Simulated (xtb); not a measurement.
# [CuN4H12]+ ([Cu(NH3)4]+): GFN1-xTB

Aim: the vertical singlet–triplet gap of [CuN4H12]+ ([Cu(NH3)4]+) at GFN1-xTB, from 2 runs. 

The calculation is run with xtb 6.7.1.

4 further runs of the same task are left out: 1 that didn't finish, 3 set aside as unsound or not needed.

### 1 The system as given

[CuN4H12]+: 17 atoms, total charge +1, spin state singlet. As SMILES, `[NH3]->[Cu+](<-[NH3])(<-[NH3])<-[NH3]`. The shape comes from GFN2-xTB, which is rough for such elements, and wasn't checked as a minimum.

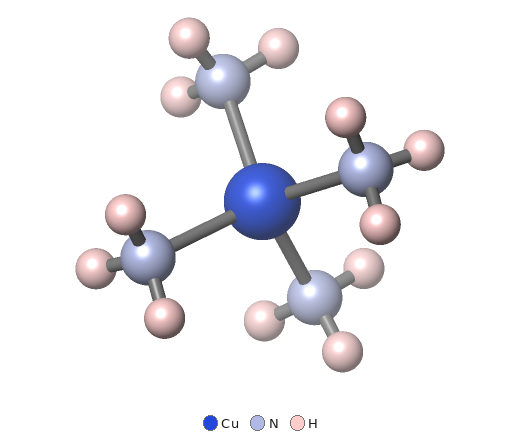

Viewed from a chosen angle; copper blue, nitrogen light blue, hydrogen pink.

### 2 Energy and forces at GFN1-xTB

start.xyz reads:

```xyz
17
CuH12N4
Cu     0.000610     0.003400     0.008680
N     -0.005380    -0.011670     2.116430
H     -0.950730     0.064300     2.472000
H      0.534770     0.764330     2.479930
H      0.397990    -0.872560     2.465680
N      1.986130     0.000050    -0.706500
H      2.001700    -0.115490    -1.712730
H      2.513910    -0.758210    -0.290990
H      2.448310     0.872210    -0.479210
N     -0.994080     1.729270    -0.689430
H     -0.881690     1.824630    -1.691500
H     -0.621610     2.560900    -0.247050
H     -1.984530     1.676330    -0.483820
N     -0.986740    -1.716740    -0.718100
H     -1.900810    -1.811100    -0.292440
H     -0.450350    -2.550080    -0.508880
H     -1.107500    -1.659570    -1.722070
```

The run is started by

```
xtb start.xyz --grad --gfn 1 -c 1 -u 0 > run.log 2> xtb.err
```

The log of the run:

```text
* xtb version 6.7.1
[...]
          :  # basis functions                  50          :
[...]
          :  # electrons                        42          :
[...]
          :  Hamiltonian                  GFN1-xTB          :
[...]
          :  net charge                          1          :
          :  unpaired electrons                  0          :
[...]
   *** convergence criteria satisfied after 7 iterations ***
[...]
         ::                     SUMMARY                     ::
         :::::::::::::::::::::::::::::::::::::::::::::::::::::
         :: total energy             -23.519484064373 Eh    ::
         :: gradient norm              0.021711064070 Eh/a0 ::
         :: HOMO-LUMO gap              5.693556108275 eV    ::
         ::.................................................::
         :: SCC energy               -23.733188532448 Eh    ::
         :: -> electrostatic           0.122259287499 Eh    ::
         :: repulsion energy           0.219522742914 Eh    ::
         :: dispersion energy         -0.005818274839 Eh    ::
         :: halogen bond corr.         0.000000000000 Eh    ::
         :: add. restraining           0.000000000000 Eh    ::
         :: total charge               1.000000000000 e     ::
         :::::::::::::::::::::::::::::::::::::::::::::::::::::
[...]
        21        2.0000           -0.5337735             -14.5247 (HOMO)
        22                         -0.3245392              -8.8312 (LUMO)
[...]
     #   Z sym  total        # sym  WBO       # sym  WBO       # sym  WBO
 ---------------------------------------------------------------------------
     1  29 Cu   1.611 --     2 N    0.392    10 N    0.391     6 N    0.391
                            14 N    0.390
     2   7 N    3.225 --     5 H    0.939     4 H    0.939     3 H    0.939
                             1 Cu   0.392
     3   1 H    0.948 --     2 N    0.939
     4   1 H    0.948 --     2 N    0.939
     5   1 H    0.948 --     2 N    0.939
     6   7 N    3.224 --     7 H    0.940     8 H    0.940     9 H    0.939
                             1 Cu   0.391
     7   1 H    0.948 --     6 N    0.940
     8   1 H    0.948 --     6 N    0.940
     9   1 H    0.948 --     6 N    0.939
    10   7 N    3.224 --    11 H    0.940    13 H    0.940    12 H    0.939
[...]
          | TOTAL ENERGY              -23.519484064373 Eh   |
          | GRADIENT NORM               0.021711064070 Eh/α |
          | HOMO-LUMO GAP               5.693556108275 eV   |
           -------------------------------------------------
[...]
```

Standard error:

```text
normal termination of xtb
```

Wall time 0.038 s (1 thread of Intel Xeon 6975P-C (Granite Rapids), shared host).

### 3 The triplet

.CHRG reads:

```
1
```

.UHF reads:

```
2
```

mol.xyz reads:

```xyz
17
[Cu(NH3)4]+
Cu     0.00061     0.00340     0.00868
N     -0.00538    -0.01167     2.11643
H     -0.95073     0.06430     2.47200
H      0.53477     0.76433     2.47993
H      0.39799    -0.87256     2.46568
N      1.98613     0.00005    -0.70650
H      2.00170    -0.11549    -1.71273
H      2.51391    -0.75821    -0.29099
H      2.44831     0.87221    -0.47921
N     -0.99408     1.72927    -0.68943
H     -0.88169     1.82463    -1.69150
H     -0.62161     2.56090    -0.24705
H     -1.98453     1.67633    -0.48382
N     -0.98674    -1.71674    -0.71810
H     -1.90081    -1.81110    -0.29244
H     -0.45035    -2.55008    -0.50888
H     -1.10750    -1.65957    -1.72207
```

The run is started by

```
xtb --gfn1 --grad -- mol.xyz > mol.out 2> xtb.err
```

The log of the run, cut to the lines that bear on the results:

```text
* xtb version 6.7.1
[...]
[WARNING] Please study the warnings concerning your input carefully
-1- prog_main_parseArguments: The use of '--gfn1' is discouraged, please use '--gfn 1' next time
########################################################################
[...]
          :  # basis functions                  50          :
[...]
          :  # electrons                        42          :
[...]
          :  Hamiltonian                  GFN1-xTB          :
[...]
          :  net charge                          1          :
          :  unpaired electrons                  2          :
[...]
   *** convergence criteria satisfied after 9 iterations ***
[...]
         ::                     SUMMARY                     ::
         :::::::::::::::::::::::::::::::::::::::::::::::::::::
         :: total energy             -23.297837341414 Eh    ::
         :: gradient norm              0.034364356409 Eh/a0 ::
         :: HOMO-LUMO gap              0.953142983184 eV    ::
         ::.................................................::
         :: SCC energy               -23.511541809489 Eh    ::
         :: -> electrostatic           0.118699266762 Eh    ::
         :: repulsion energy           0.219522742914 Eh    ::
         :: dispersion energy         -0.005818274839 Eh    ::
         :: halogen bond corr.         0.000000000000 Eh    ::
         :: add. restraining           0.000000000000 Eh    ::
         :: total charge               0.999999999999 e     ::
         :::::::::::::::::::::::::::::::::::::::::::::::::::::
[...]
        22        1.0000           -0.3267037              -8.8901 (HOMO)
        23                         -0.2916763              -7.9369 (LUMO)
[...]
          | TOTAL ENERGY              -23.297837341414 Eh   |
          | GRADIENT NORM               0.034364356409 Eh/α |
          | HOMO-LUMO GAP               0.953142983184 eV   |
           -------------------------------------------------
[...]
```

Standard error:

```text
normal termination of xtb
```

Wall time 0.042 s (1 thread of Intel Xeon 6975P-C (Granite Rapids), shared host).

### 4 Outcome

Level: GFN1-xTB.

```
                                        quantity          value
                           singlet: total energy   -23.51948 Eh
                            singlet: HOMO energy      -14.52 eV
                            singlet: LUMO energy       -8.83 eV
                          singlet: HOMO–LUMO gap        5.69 eV
                      singlet: dispersion energy  -15.28 kJ/mol
               singlet: largest force on an atom     0.308 eV/Å
                           triplet: total energy   -23.29784 Eh
            triplet: HOMO energy (partly filled)       -8.89 eV
                            triplet: LUMO energy       -7.94 eV
                      triplet: dispersion energy  -15.28 kJ/mol
               triplet: largest force on an atom     0.701 eV/Å
vertical energy of the triplet above the singlet       6.031 eV
```

In words: The method runs without spin polarisation, so open shells lack the exchange term that lowers high spin: such gaps come out too high and can have the wrong sign. The largest force (singlet) is 0.31 eV/Å: the shape isn't a stationary point for this species at this level. At this shape the triplet lies 6.03 eV (139 kcal/mol) above the singlet. Mulliken charges (triplet) run from -0.46 on N10 to +0.58 on Cu1.
